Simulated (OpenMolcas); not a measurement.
Si2H4F2: single-point calculation (part 1 of 2)

The run: single-point calculation of Si2H4F2, SMILES F[SiH2][SiH2]F. Method and program: MC-PDFT (tPBE)/6-31G* (OpenMolcas 26.06).

A bond length was changed on purpose from its optimised value.

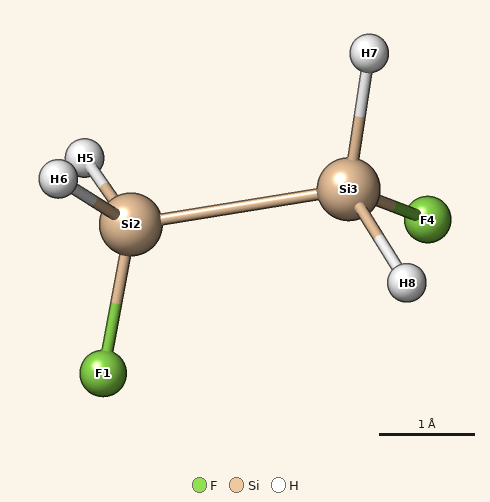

**Figure 1.** The structure as given in the input (ball-and-stick view, seen at a tilt; atoms are numbered from 1 in the order of the input). Bond lengths as drawn: F–Si 1.60 Å, H–Si 1.49 to 1.71 Å and Si–Si 2.35 Å.

## Input
```
* F2H4Si2 MC-PDFT
>>> EXPORT MOLCAS_PRINT=2

&GATEWAY
  BasLib
  $CurrDir
  Coord
  input.xyz
  Basis
  6-31Gs
  Group
  NoSym

&SEWARD

&RASSCF
  FileOrb
  $CurrDir/step2.RasOrb
  Spin
  1
  Nactel
  4 0 0
  Inactive
  23
  Ras2
  5
  OrbListing
  Nothing

&MCPDFT
  KSDFT
  T:PBE
```

## File input.xyz
```
8

F     -1.809470     1.330620    -0.409878
Si    -0.232470     1.252920    -0.122978
Si     0.483930    -0.984780    -0.091278
F      0.406330    -1.617180    -1.564178
H      0.465430     2.039020    -1.172378
H      0.025530     1.868520     1.206222
H      1.900130    -1.039180     0.360022
H     -0.477100    -1.941900     0.946800
```

Run as:
```bash
export MOLCAS_MEM=1860
pymolcas step7.inp > step7.log
```

## The program's output
```
--- Start Module: gateway ---

                                              &GATEWAY

                       available to each process: 1.9 GB of memory, 1 thread

 Basis Set     1 Label: F.6-31GS
 Basis set is read from library:.
 basistype.tbl is not found

 Basis Set     2 Label: SI.6-31GS
 Basis set is read from library:.
 basistype.tbl is not found

 Basis Set     3 Label: F.6-31GS
 Basis set is read from library:.
 basistype.tbl is not found

 Basis Set     4 Label: H.6-31GS
 Basis set is read from library:.
 basistype.tbl is not found

++    Symmetry information:
      ---------------------

                    Character Table for C1

                             E
                    a        1  x, y, xy, Rz, z, xz, Ry, yz, Rx, I
--

++    Basis set information:
      ----------------------

      Basis set label: F.6-31GS.........

      Electronic valence basis set:
      ------------------
      Associated Effective Charge   9.000000 au
      Associated Actual Charge      9.000000 au
      Nuclear Model: Point charge

      Shell  nPrim  nBasis  Cartesian Spherical Contaminant
         s      10       3        X
         p       4       2        X
         d       1       1                 X

      Basis set label: SI.6-31GS.........

      Electronic valence basis set:
      ------------------
      Associated Effective Charge  14.000000 au
      Associated Actual Charge     14.000000 au
      Nuclear Model: Point charge

      Shell  nPrim  nBasis  Cartesian Spherical Contaminant
         s      16       4        X
         p      10       3        X
         d       1       1                 X

      Basis set label: F.6-31GS.........

      Electronic valence basis set:
      ------------------
      Associated Effective Charge   9.000000 au
      Associated Actual Charge      9.000000 au
      Nuclear Model: Point charge

      Shell  nPrim  nBasis  Cartesian Spherical Contaminant
         s      10       3        X
         p       4       2        X
         d       1       1                 X

      Basis set label: H.6-31GS.........

      Electronic valence basis set:
      ------------------
      Associated Effective Charge   1.000000 au
      Associated Actual Charge      1.000000 au
      Nuclear Model: Point charge

      Shell  nPrim  nBasis  Cartesian Spherical Contaminant
         s       4       2        X
--

++    Molecular structure info:
      -------------------------

                    ************************************************
                    **** Cartesian Coordinates / bohr, angstrom ****
                    ************************************************

     Center  Label                x              y              z                     x              y              z
        1      F1              -3.419403       2.514507      -0.774557             -1.809470       1.330620      -0.409878
        2      SI2             -0.439305       2.367676      -0.232395             -0.232470       1.252920      -0.122978
        3      SI3              0.914495      -1.860964      -0.172490              0.483930      -0.984780      -0.091278
        4      F4               0.767852      -3.056027      -2.955868              0.406330      -1.617180      -1.564178
        5      H5               0.879535       3.853189      -2.215473              0.465430       2.039020      -1.172378
        6      H6               0.048245       3.530991       2.279429              0.025530       1.868520       1.206222
        7      H7               3.590725      -1.963766       0.680343              1.900130      -1.039180       0.360022
        8      H8              -0.901588      -3.669659       1.789193             -0.477100      -1.941900       0.946800

                    ***************************************
                    *    InterNuclear Distances / bohr    *
                    ***************************************

               1 F1            2 SI2           3 SI3           4 F4            5 H5            6 H6
    1 F1       0.000000
    2 SI2      3.032571        0.000000
    3 SI3      6.187884        4.440468        0.000000
    4 F4       7.302197        6.187979        3.032634        0.000000
    5 H5       4.727492        2.806900        6.068489        6.949671        0.000000
    6 H6       4.731242        2.810741        5.986275        8.444820        4.582467        0.000000
    7 H7       8.444736        5.986286        2.810712        4.731139        7.040829        6.730423
    8 H8       7.152351        6.383567        3.227652        5.067463        8.706492        7.279552

               7 H7            8 H8
    7 H7       0.000000
    8 H8       4.931582        0.000000

                    *******************************************
                    *    InterNuclear Distances / angstrom    *
                    *******************************************

               1 F1            2 SI2           3 SI3           4 F4            5 H5            6 H6
    1 F1       0.000000
    2 SI2      1.604767        0.000000
    3 SI3      3.274487        2.349795        0.000000
    4 F4       3.864156        3.274538        1.604801        0.000000
    5 H5       2.501681        1.485348        3.211306        3.677608        0.000000
    6 H6       2.503665        1.487380        3.167800        4.468806        2.424937        0.000000
    7 H7       4.468762        3.167806        1.487365        2.503611        3.725846        3.561587
    8 H8       3.784861        3.378038        1.708000        2.681586        4.607277        3.852173

               7 H7            8 H8
    7 H7       0.000000
    8 H8       2.609681        0.000000

                    **************************************
                    *    Valence Bond Angles / degree    *
                    **************************************
                          Atom centers                 Phi
                      5 H5       2 SI2      6 H6       109.32
--

            Nuclear Potential Energy            220.65098929 au

--- Stop Module: gateway /rc=_RC_ALL_IS_WELL_ ---

--- Start Module: seward ---

                                              &SEWARD

                       available to each process: 1.9 GB of memory, 1 thread

               SEWARD will generate:
                  Multipole Moment integrals up to order  2
                  Kinetic Energy integrals
                  Nuclear Attraction integrals (point charge)
                  One-Electron Hamiltonian integrals
                  Velocity integrals
                  Orbital angular momentum around ( -0.3412   0.0577  -0.8129 )
                  Velocity quadrupole around ( -0.3412   0.0577  -0.8129 )
                  Two-Electron Repulsion integrals

                   Integrals are discarded if absolute value <: 1.00E-14
                   Integral cutoff threshold is set to       <: 1.00E-16

            Nuclear Potential Energy            220.65098929 au

      Basis set specifications :
      Symmetry species         a
      Basis functions           72

--- Stop Module: seward /rc=_RC_ALL_IS_WELL_ ---
--- Module seward spent 1 second ---

--- Start Module: rasscf ---

                                              &RASSCF

                       available to each process: 1.9 GB of memory, 1 thread

      Header of the ONEINT file:
      --------------------------

      OrdInt status: non-squared

      Cartesian coordinates in angstrom:
      -----------------------------------------------------
      No.  Label        X            Y            Z
      -----------------------------------------------------
       1   F1        -1.80947000   1.33062000  -0.40987800
       2   SI2       -0.23247000   1.25292000  -0.12297800
       3   SI3        0.48393000  -0.98478000  -0.09127800
       4   F4         0.40633000  -1.61718000  -1.56417800
       5   H5         0.46543000   2.03902000  -1.17237800
       6   H6         0.02553000   1.86852000   1.20622200
       7   H7         1.90013000  -1.03918000   0.36002200
       8   H8        -0.47710000  -1.94190000   0.94680000
      -----------------------------------------------------
      Nuclear repulsion energy =  220.65098929

++    Wave function specifications:
      -----------------------------

      Number of closed shell electrons          46
      Number of electrons in active shells       4
      Max number of holes in RAS1 space          0
      Max nr of electrons in RAS3 space          0
      Number of inactive orbitals               23
      Number of active orbitals                  5
      Number of secondary orbitals              44
      Spin quantum number                      0.0
      State symmetry                             1
--

++    Orbital specifications:
      -----------------------

      Symmetry species                           1
                                                 a
      Frozen orbitals                            0
      Inactive orbitals                         23
      Active orbitals                            5
      RAS1 orbitals                              0
      RAS2 orbitals                              5
      RAS3 orbitals                              0
      Secondary orbitals                        44
      Deleted orbitals                           0
      Number of basis functions                 72
--

++    CI expansion specifications:
      ----------------------------

      Number of CSFs                            50
      Number of spin combinations               55
      Number of determinants                   100
      Number of root(s) required                 1
      Root chosen for geometry opt.              1
      CI root used                               1

      highest root included in the CI            1
      max. size of the explicit Hamiltonian     50
--

++    Optimization specifications:
      ----------------------------

      RASSCF algorithm: Conventional
      Maximum number of macro iterations       200
      Maximum number of SX iterations          100
      Threshold for RASSCF energy            1.000E-08
      Threshold for max MO rotation          1.000E-01
      Threshold for max BLB element          1.000E-04
      Level shift parameter                  5.000E-01
      Make Quasi-Newton update
--

      The MO-coefficients are taken from the file:
      step2.RasOrb
      Title: RASSCF average (pseudo-natural) orbitals

      Total molecular charge    0.00
```

The OpenMolcas run behind this (8 atoms in its input) took 3.3 s of wall time on one thread of Intel Xeon 6975P-C (Granite Rapids). The host was shared, so the time is rough.
